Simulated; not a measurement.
# Band gap of SrCl2 (fluorite (111) film, 1 layers) from density functionals to GW

Which level of theory is worth its cost for the gap of SrCl2 (fluorite (111) film, 1 layers)?

Program: an electronic-structure code. Level of theory: density functionals, hybrids and G0W0, plane waves, PAW. Results are calculated unless marked as measured.

### 1. The starting structure

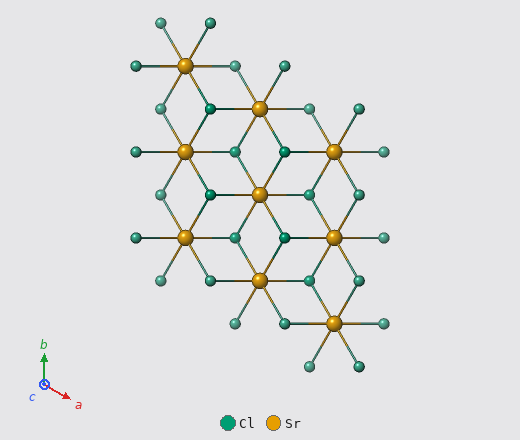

The cell as given, from above (chlorine teal, strontium orange). 2×2×1 cells are drawn. Some periodic images of atoms are drawn too.

The cell holds 3 atoms: 2 Cl and 1 Sr. Cell: a = 4.933 Å, b = 4.933 Å, c = 27.100 Å, α = 90.0°, β = 90.0°, γ = 120.0°. It derives from SrCl2. Vacuum lies along c.

The structure was relaxed with LDA (ions only). The runs that relaxed it are not among those shown. The default PAW set here is soft_2. Its files were made with PBE. The Coulomb interaction is cut off across the vacuum.

### 2. LDA on the 6×6×1 mesh

Levels along a band path, at the cheap level, show where the edges lie and whether the meshes to come will hold them.

This step: DFT, LDA, plane waves, PAW.

Contents of input.yaml:

```yaml
crystal:
  lattice:
    - [4.9332718803, 0.0, 0.0]
    - [-2.4666359402, 4.2723387721, 0.0]
    - [0.0, 0.0, 27.1]
  atoms:
    - { symbol: Cl, position: [0.6666666667, 0.3333333333, 0.4641068307] }
    - { symbol: Sr, position: [0.0, 0.0, 0.5] }
    - { symbol: Cl, position: [0.3333333333, 0.6666666667, 0.5358931693] }
  periodic: [true, true, false]
kpoints:
  mp_grid: { grid: [6, 6, 1] }
  band_path:
    path:
      - [0, 0, 0]
      - [0.5, 0, 0]
      - [0.3333333333333, 0.3333333333333, 0]
      - [0, 0, 0]
    npoints: 10
hamiltonian:
  xc: lda
scf:
  occupations: { method: fermi_dirac, width: 0.02 }
  n_extra_bands: 5
output:
  eigenvalues: true
  forces: true
  stress: true
  write_density: true
  write_potential: true
  elf: true
  volumetric_format: npy
```

On the command line:

```
dft run input.yaml --threads 4 --pin off --max-ram 17510MiB --backend cpu --events-out ev --progress --plain --runs-dir out
```

Numbers of over 12 decimals in the logs are rounded to 6 here.

Log:

```text
scf.n_extra_bands = 5 over 12 filled bands (N_el = 24.0): the run solves 17 bands
Engine: dft, aarch64-unknown-linux-gnu
Pseudopotentials: kind: paw
Pseudopotential: Cl, paw, valence charge 7, recommended cutoff 420 eV (normal), Cl.paw
Pseudopotential: Sr, paw, valence charge 10, recommended cutoff 420 eV (normal), Sr.paw
Functional definition: SPW92
  exchange = slater_x
  correlation = pw_c
Crystal: 3 atoms, lattice volume = 571.176 Å³
Basis set: ecut = 420 eV, 11149 PW (Γ)
Bands: 17, of which v1, the nominal top of the filled ones, is band 12 counted from 1 (11 counted from 0)
Symmetry: 12 space group operations
Space group: P-3m1 (ITA 164), of the structure as read, at distance tolerance 8.3e-5 Å
k-points: 7 of 36
Non-local potential: Cl, projectors of the file, l = 0: 2, l = 1: 2, l = 2: 2
Non-local potential: Sr, projectors of the file, l = 0: 3, l = 1: 2, l = 2: 2
PAW form: soft (Blöchl's): semilocal exchange-correlation on the pseudo side does not see the compensation charge
PAW frozen core: Cl, regenerated for the run's functional, and the local potential with it (the file was generated under x = pbe(κ = 0.804, μ = 0.219515), c = pbe(β = 0.066725))
PAW frozen core: Sr, regenerated for the run's functional, and the local potential with it (the file was generated under x = pbe(κ = 0.804, μ = 0.219515), c = pbe(β = 0.066725))
PAW one-centre angular grid: Cl, 110 points (default); XC on 64 Gauss nodes
PAW one-centre angular grid: Sr, 110 points (default); XC on 64 Gauss nodes
Initial density: superposition of atomic densities (neutral atoms: chi_scale 0, normalization atom), corrected by the library's trained network
Initial wavefunctions: pseudopotential atomic-orbital guess
Functional: x = slater, c = lda
SCF iter   1: F=—  HF=-5539.173933 eV  |F-HF|=—  |Δ(HF+E_count)|=         —  Δρ=2.22e-3  dr2=2.82e-2  ethr=1.77e-3  ⟨swp⟩=16.9  Hψ=1424  notcnv=0
preconditioner: auto → Resta (q_TF=auto, 1.609 Å⁻¹)  ε∞=1.3  [insulator: Δε(μ)=4.642 eV  Ē_g=13.228 eV  σ=0.020 eV  W_gap=1.00  n_scr=42 (ndim 8)  ℏωp=7.3 eV  f_vac=0.799  D(μ)=0.00/eV (n_scr^D=0)  ε∞_Penn≈1.3  vacuum switching on, ρ_ref=1.3e-2 e/Å³]
SCF iter   2: F=—  HF=-5539.167959 eV  |F-HF|=—  |Δ(HF+E_count)|=   5.97e-3  Δρ=9.85e-4  dr2=2.75e-3  ethr=1.17e-4  ⟨swp⟩=4.7  Hψ=345  notcnv=0  defer=7
SCF iter   3: F=—  HF=-5539.167570 eV  |F-HF|=—  |Δ(HF+E_count)|=   3.89e-4  Δρ=2.95e-4  dr2=3.15e-4  ethr=1.15e-5  ⟨swp⟩=3.3  Hψ=205  notcnv=0  defer=7
SCF iter   4: F=—  HF=-5539.167638 eV  |F-HF|=—  |Δ(HF+E_count)|=   6.72e-5  Δρ=2.92e-5  dr2=4.03e-6  ethr=1.31e-6  ⟨swp⟩=3.1  Hψ=215  notcnv=0  defer=7
SCF iter   5: F=—  HF=-5539.167646 eV  |F-HF|=—  |Δ(HF+E_count)|=   8.43e-6  Δρ=5.95e-6  dr2=2.28e-7  ethr=1.68e-8  ⟨swp⟩=3.0  Hψ=237  notcnv=0  defer=7
SCF iter   6: F=-5539.167646 eV  HF=-5539.167646 eV  |F-HF|=4.50e-9  |Δ(HF+E_count)|=   1.40e-7  Δρ=1.69e-6  dr2=1.15e-8  ethr=4.17e-10  ⟨swp⟩=23.9  Hψ=1376  notcnv=0
SCF 1 converged in 6 iterations: F = -5539.167646 eV  dr2 = 1.15e-8
[...]
NSCF: frozen V_eff on 31 k-points
WARN: The output density's exchange-correlation potential varies sharply where the density is thin. Do not read a vacuum level from v_tot or v_xc, or from such a field of the output density. On a cell that repeats whose density bears no net charge and no dipole along the vacuum's axis use v_es (v_loc + v_h of the components); under efield.dipole_correction with no amplitude use v_es + v_field, which holds any externa [...]
SCF converged after 6 iterations
Free energy (F): -5539.167646 eV
Harris-Foulkes:  -5539.167646 eV  (|F-HF|=4.50e-9)
Internal energy: -5539.167646 eV  (E = F + TS)
E sigma→0 (E₀):  -5539.167646 eV
Fermi energy:    -4.781404 eV
--- Per-component energies (eV) ---
  E_band       = -386.964899
  E_kinetic    = 564.683629
  E_local      = -15354.275360  (includes V_loc(G=0)·N_el)
  E_nonlocal   = 266.096294
  E_hartree    = 7289.758491
  E_xc         = -382.180559
  E_vxc        = -403.134741  (∫ρ·V_xc dr)
  E_paw        = -3847.572219  (= ΣΔE_a)
  E_vpaw       = -39.852779  (= ΣTr[D̂ρ^β])
  E_aug_tail   = 0.000197  (compensation charges beyond the density's cutoff)
  E_ewald      = 5923.646763
  E_core_change = 0.675119  (= ΣΔE_core)
  E_smearing   = -0.000000  (= −TS)
  E_closure    = 0.000000  (closes the sum)
  Σ components = -5539.167646   (vs F -5539.167646, Δ=0.00e0)
--- Forces (eV/Å), atoms counted from 1 ---
  atom   1  Cl    -0.00000000     0.00000000    -0.00033439
  atom   2  Sr    -0.00000000     0.00000000     0.00000000
  atom   3  Cl     0.00000000     0.00000000     0.00033439
  max |Σ_I F_I| component: 2.31e-18 eV/Å
--- 2D stress c σ (N/m, compression-positive) ---
       -2.746924       0.000000       0.000000
        0.000000      -2.746924       0.000000
        0.000000       0.000000       0.000000
  P = ½ c Tr σ = -2.7469 N/m
--- Band table (eV; the first three rows and the last of 7) ---
  k-point 0: bands = [... 8 lower, -8.1079, -7.4512, -7.4009, -7.4009, -2.4296, -0.9473 (-0.9473°), -0.9473 (-0.9473°), -0.7983, ... 1 higher]
  k-point 1: bands = [... 8 lower, -8.2434, -7.4696, -7.4636, -7.3605, -2.0741, -0.9275 (-0.9274°), -0.7887 (-0.7886°), -0.7251, ... 1 higher]
  k-point 2: bands = [... 8 lower, -8.3330, -7.6319, -7.4177, -7.2211, -1.4770, -1.0738 (-1.0738°), -0.4733 (-0.4732°), -0.4251, ... 1 higher]
  k-point 6: bands = [... 8 lower, -8.4487, -7.4010, -7.2839, -7.2839, -1.3144, -0.7137, -0.7137, 0.1459, ... 1 higher]
  ° read free of the cell's end (the report's vacuum.weakly_bound_levels)
```

It took 3.8 s on 4 threads of Arm Neoverse V1, shared host; peak memory 0.68 GiB.

This step gave:

```yaml
filled_bands: 12
gap: 4.744 eV
valence_top_at: M
conduction_bottom_at: Γ
least_direct_gap: 4.971 eV
cell_height: 27.1 Å
thickness_between_outer_atoms: 1.945 Å
ionisation_potential_top_face: 7.173 eV
electron_affinity_top_face: 2.430 eV
```

The gap is indirect, with the least direct gap 0.23 eV higher.

### 3. LDA+SOC on the 6×6×1 mesh

Spin-orbit coupling can split or shift the edges; a non-collinear run measures by how much.

This step: DFT, LDA with spin-orbit coupling, plane waves, PAW.

input.yaml, the sections that differ from step 2:

```yaml
kpoints:
  mp_grid: { grid: [6, 6, 1] }
  band_path:
    path: [[0.0, 0.0, 0.0], [0.5, 0.0, 0.0], [0.3333333333, 0.3333333333, 0.0]]
    npoints: 1
scf:
  occupations: { method: fixed }
  n_extra_bands: 10
magnetization:
  noncollinear: true
  spin_orbit: true
output:
  eigenvalues: true
  forces: true
  stress: true
# crystal, hamiltonian: as in step 2
```

Log:

```text
[...]
non-collinear run that drives no moment, with spin-orbit: no starting moment large enough to seed its density (crystal.atoms[].spin), no starting occupations that ask for one, no magnetisation constraint and no magnetic field, so the semilocal B_xc is pinned to zero
Crystal: 3 atoms, lattice volume = 571.176 Å³
Basis set: ecut = 420 eV, 11149 PW (Γ)
Bands: 34, of which v1, the nominal top of the filled ones, is band 24 counted from 1 (23 counted from 0)
Symmetry: 12 space group operations + 12 with time reversal
[...]
k-points: 7 of 36
Projection manifold: j_resolved (fully-relativistic pseudo-atomic orbitals)
[...]
atom   2  Sr    -0.00000000     0.00000000     0.00000000
  atom   3  Cl     0.00000000     0.00000000     0.00026820
  max |Σ_I F_I| component: 4.05e-18 eV/Å
--- 2D stress c σ (N/m, compression-positive) ---
       -2.747443       0.000000       0.000000
        0.000000      -2.747443       0.000000
        0.000000       0.000000       0.000000
  P = ½ c Tr σ = -2.7474 N/m
--- Band table (eV; the first three rows and the last of 7) ---
  k-point 0: bands = [... 20 lower, -7.4016, -7.4016, -7.3497, -7.3497, -2.4292, -2.4292, -0.9522 (-0.9522°), -0.9522 (-0.9522°), ... 6 higher]
  k-point 1: bands = [... 20 lower, -7.4260, -7.4260, -7.3481, -7.3481, -2.0739, -2.0739, -0.9273 (-0.9273°), -0.9273 (-0.9273°), ... 6 higher]
  k-point 2: bands = [... 20 lower, -7.4127, -7.4127, -7.2176, -7.2176, -1.4771, -1.4771, -1.0730 (-1.0729°), -1.0730 (-1.0729°), ... 6 higher]
  k-point 6: bands = [... 20 lower, -7.2955, -7.2955, -7.2612, -7.2612, -1.3142, -1.3142, -0.7196, -0.7196, ... 6 higher]
  ° read free of the cell's end (the report's vacuum.weakly_bound_levels)
[key lines of the parts left out:]
SCF converged after 7 iterations
Magnetization: |M| = 0.0000 μB,  M = (+0.0000, +0.0000, +0.0000) μB
Free energy (F): -5539.774299 eV
Fermi energy:    -7.171076 eV
```

Run time: 16 s. Hardware: 4 threads; peak memory 1.6 GiB.

This step gave:

```yaml
gap: 4.742 eV
valence_top_at: M
conduction_bottom_at: Γ
least_direct_gap: 4.920 eV
cell_height: 27.1 Å
thickness_between_outer_atoms: 1.945 Å
ionisation_potential_top_face: 7.171 eV
electron_affinity_top_face: 2.429 eV
```

The gap is that of LDA.

### 4. HSE06 on the 3×3×1 mesh

HSE06 mixes in a quarter of exact exchange at short range. Exchange couples all pairs of k points, which makes a full band path dear, so levels are read on the mesh and at chosen points.

This step: DFT, HSE06, plane waves, PAW.

input.yaml: that of step 3 with these lines changed.

```diff
@@ -11,3 +11,3 @@
 kpoints:
-  mp_grid: { grid: [6, 6, 1] }
+  mp_grid: { grid: [3, 3, 1] }
   band_path:
@@ -16,12 +16,7 @@
 hamiltonian:
-  xc: lda
+  xc: hse06
 scf:
   occupations: { method: fixed }
-  n_extra_bands: 10
-magnetization:
-  noncollinear: true
-  spin_orbit: true
+  n_extra_bands: 5
 output:
   eigenvalues: true
-  forces: true
-  stress: true
```

Log:

```text
[...]
davidson cushion auto → on  (no smearing: the cushion is to keep the highest requested band from converging to the state above it; pin scf.eigensolver.cushion to override)
Crystal: 3 atoms, lattice volume = 571.176 Å³
Basis set: ecut = 420 eV, 11149 PW (Γ)
Bands: 17, of which v1, the nominal top of the filled ones, is band 12 counted from 1 (11 counted from 0)
[... 1 set-up line as in the run before ...]
[...]
k-points: 3 of 9
[...]
Internal energy: -5714.398360 eV  (E = F + TS)
E sigma→0 (E₀):  -5714.398360 eV
Fermi energy:    -7.926014 eV
[...]
--- Band table (eV) ---
  k-point 0: bands = [... 8 lower, -8.8518, -8.1585, -8.1109, -8.1109, -1.7040, -0.5006, 0.0520, 0.0520, ... 1 higher]
  k-point 1: bands = [... 8 lower, -9.0778, -8.3323, -8.1212, -7.9260, -0.7394, -0.1727, 0.1616, 0.5663, ... 1 higher]
  k-point 2: bands = [... 8 lower, -9.1967, -8.0996, -7.9889, -7.9889, -0.4961, 0.2250, 0.2250, 1.1434, ... 1 higher]
  the weakly bound empty levels are not read free of the cell's end (exact_exchange)
[key lines of the parts left out:]
Free energy (F): -5714.398360 eV
```

It took 28 s on 4 threads; peak memory 1.1 GiB.

Numbers from this step:

```
gap                             : 6.174 eV
valence top at                  : M
conduction bottom at            : Γ
least direct gap                : 6.407 eV
ionisation potential (top face) : 7.878 eV
electron affinity (top face)    : 1.704 eV
```

The gap stands +1.43 eV against LDA.

### 5. G0W0@LDA, 3×3×1 mesh, 679 empty bands, screening to 65 eV

G0W0 replaces the xc potential by the self-energy, built once from these orbitals. Only a window of levels is corrected, while the sums run over the empty bands that the input names.

This step: G0W0 on LDA, plane waves, PAW.

input.yaml: that of step 4 with these lines changed.

```diff
@@ -12,11 +12,12 @@
   mp_grid: { grid: [3, 3, 1] }
-  band_path:
-    path: [[0.0, 0.0, 0.0], [0.5, 0.0, 0.0], [0.3333333333, 0.3333333333, 0.0]]
-    npoints: 1
 hamiltonian:
-  xc: hse06
+  xc: lda
 scf:
   occupations: { method: fixed }
-  n_extra_bands: 5
-output:
-  eigenvalues: true
+  convergence: { dr2_threshold: 1.0e-10 }
+gw:
+  n_empty_bands: 679
+  ecut_chi: 65.0
+  qp_bands: [v2, c2]
+  qp_kpoints: band_edges
+  screening: { model: contour_deformation }
```

Log:

```text
[...]
Crystal: 3 atoms, lattice volume = 571.176 Å³
Basis set: ecut = 420 eV, 11149 PW (Γ)
Bands: 16, of which v1, the nominal top of the filled ones, is band 12 counted from 1 (11 counted from 0)
[... 1 set-up line as in the run before ...]
[...]
k-points: 3 of 9
[...]
1    13     -1.4759    -3.8804    -2.5540    -8.1377  0.8719     0.2608     0.2273  root
     1    14     -1.0726    -5.3372    -2.9935   -10.3661  0.8565     1.0134     0.9628  root
     2    11     -7.2823   -20.3950     2.3662   -16.1863  0.8034    -9.1755    -9.1249  root
     2    12     -7.2823   -20.3950     2.3662   -16.1863  0.8034    -9.1755    -9.1249  root
     2    13     -1.3134    -4.0251    -2.8071    -8.7318  0.8660     0.6318     0.5861  root
     2    14     -0.7125    -5.3995    -3.1182   -10.5733  0.8525     1.3981     1.3431  root
[key lines of the parts left out:]
SCF converged after 9 iterations
Free energy (F): -5539.166584 eV
Fermi energy:    -7.219505 eV
```

Run time: 1.9 min. Hardware: 4 threads; peak memory 4.3 GiB; 7.1 min of CPU time.

This step gave:

| Quantity | Value |
| --- | --- |
| bands summed | 691 |
| plane waves in the screening matrix | 689 |
| G0W0 gap on the mesh | 8.098 eV |
| k of the valence top | 0, 0.3333, 0 |
| k of the conduction bottom | 0, 0, 0 |
| starting gap on the mesh | 4.791 eV |
| least direct G0W0 gap on the computed points | 8.256 eV |

The gap on the mesh goes from 4.79 eV to 8.10 eV, a correction of +3.31 eV. Between the two edge states, bare exchange in place of the xc potential would open the gap by 8.02 eV, and correlation takes back 4.72 eV. The start differs from the 4.74 eV found before because this mesh misses an edge.

### 6. Gap and cost by level

Times are wall times on 4 threads of Arm Neoverse V1, shared host, good to a factor of about two. G0W0 rows are gaps on the mesh, lowered by the amount that the mesh misses the start's edges, a rough step that assumes the same correction there, and left as they are where G0W0 moved an edge. Each GW time includes its own self-consistent start, and the row with a band path holds that path's cost.

```tsv
level	mesh	empty bands, cutoff	gap (eV)	least direct gap (eV)	time
LDA	6×6×1	-	4.74	4.97	3.8 s
LDA+SOC	6×6×1	-	4.74	4.92	16 s
HSE06	3×3×1	-	6.17	6.41	28 s
G0W0@LDA	3×3×1	679, 65 eV	8.05	-	1.9 min
```

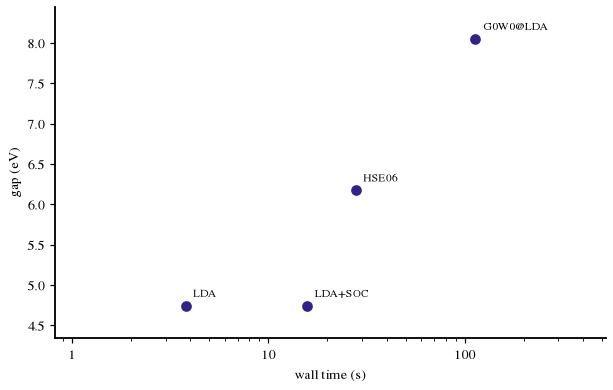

Gap against wall time for each level.

### 7. Summary of results

- LDA: 4.74 eV
- LDA+SOC: 4.74 eV
- HSE06: 6.17 eV
- G0W0@LDA: 8.05 eV (691 bands)
- how G0W0 is read: gap on the mesh, lowered by the amount that the mesh misses the start's edges, a rough step that assumes the same correction there
- known limits: not at the basis limit; coarse mesh for a sheet; no spin-orbit coupling

What this shows: No functional comes within 0.25 eV of G0W0@LDA. Of the functionals, HSE06 lies nearest G0W0@LDA (−1.88 eV), at 0.25 times its time. Spin-orbit coupling changes the LDA gap by −0.002 eV; only rows marked SOC hold it. Bands and cutoff are finite, so the gap is not at the basis limit. The miss can reach some tenths of an eV and take either sign; the mesh is an error of its own. In a film the band edges may be surface states, so its gap need not approach the bulk's. At these cutoffs the gaps of films stand short of the band limit, often by tenths of an eV, while the trend with thickness is less touched. The mesh in the plane is coarse for a sheet; gap and any exciton binding can still move on denser ones.

[Paths, hosts, dates, memory and timing lines, banners, echoed tables and standing remarks are left out of the program output.]

[Logs are printed without paths, hosts, clocks, repeated set-up lines and the standing remarks that a program may print on its own settings, such as how far it seeks lower states.]

[Runs of the session that timed out or met a known fault of the program may be left out.]

[Cells called generated may have been cut or substituted from an entry of the Crystallography Open Database or the Materials Project.]

[Hosts, paths, dates, database ids (printed as entryN), source tags and the programs' standing remarks are cut or masked in the printed files.]
